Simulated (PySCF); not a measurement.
**H₄PSSi (charge +1): density, localisation and related maps**

```xyz
7

P    -1.5399   -0.9998   -1.7712
S    -1.8633   -1.0976    0.2831
Si   -2.0218    0.8521   -0.6241
H    -0.8714    1.7663   -0.4681
H    -3.3812    1.3719   -0.8797
H    -0.2372   -1.3887   -2.1577
H    -2.4759   -1.7424   -2.5263
```

Geometry: PBE0-D4/def2-SVP.

The calculation used PySCF 2.14.0, Gaussian-basis quantum chemistry of an isolated molecule with PySCF, energy and nuclear gradient, functional PBE0.

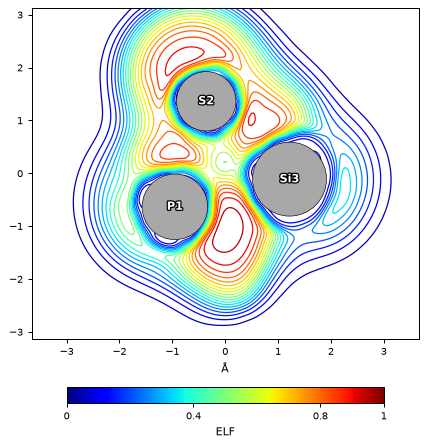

Figure 1. Electron localisation function on the plane of atoms P1, S2 and Si3. Grey discs cover the atomic cores.

Question: What do the fields say about this system?

Answer:
- The plane passes through P, S and Si nuclei.
- P–S (2.08 Å): the ELF peaks at about 0.85 between the atoms; a covalent bond.
- Si–S (2.16 Å): the ELF peaks at about 0.85 between the atoms, as expected for a covalent bond.
- Si–P (2.23 Å): the ELF peaks at about 0.85 between the atoms: localised, covalent bonding.
- The ELF also peaks beside S2, away from the bonds: lone-pair regions.

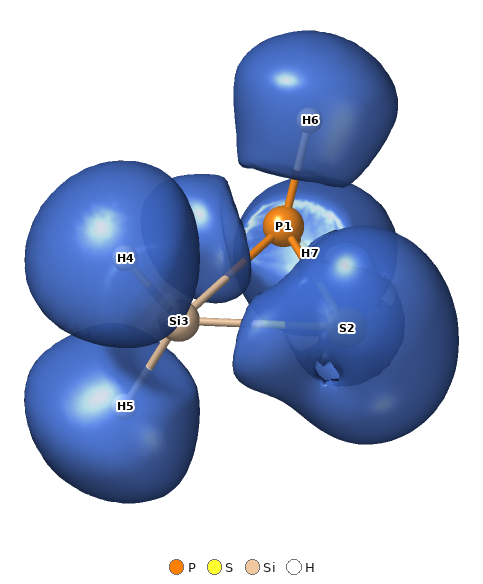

Figure 2. Isosurface of the ELF at 0.75 (blue), seen at an oblique angle. Core shells and regions of very low density are left out.

Question: What do the ELF domains correspond to?

Answer: At this value the surface marks out four regions around hydrogen nuclei, one region on P in which the atom's valence shell and bonds are merged and one region on S in which the atom's valence shell and bonds are merged.

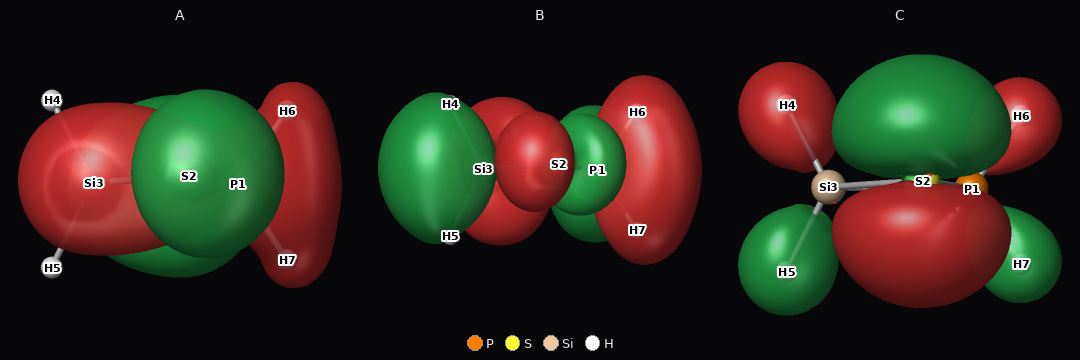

Figure 3. Three frontier orbitals at ±0.08 Å⁻³ᐟ² (green and red are the two phases), in no order.

Question: Order the three orbitals by energy and name them.

Answer: A is the HOMO−1 (−14.02 eV). Its weight (Hirshfeld) is mainly on S2 (about 35 %), P1 (about 35 %) and Si3 (about 25 %). C is the HOMO (−13.35 eV). By Hirshfeld shares it lies mainly on S2 (about 70 %); largely a lone pair of S2. B is the LUMO (−6.53 eV). By Hirshfeld shares it lies mainly on P1 (about 40 %), Si3 (about 30 %) and S2 (about 15 %).

Question: What is the HOMO–LUMO gap?

Answer: 6.82 eV between the orbital energies.

The PySCF run behind this (7 atoms in its input) needed 11 s of wall time on 2 threads of Intel Xeon 6975P-C (Granite Rapids). The host was shared with other jobs, which can slow a run.
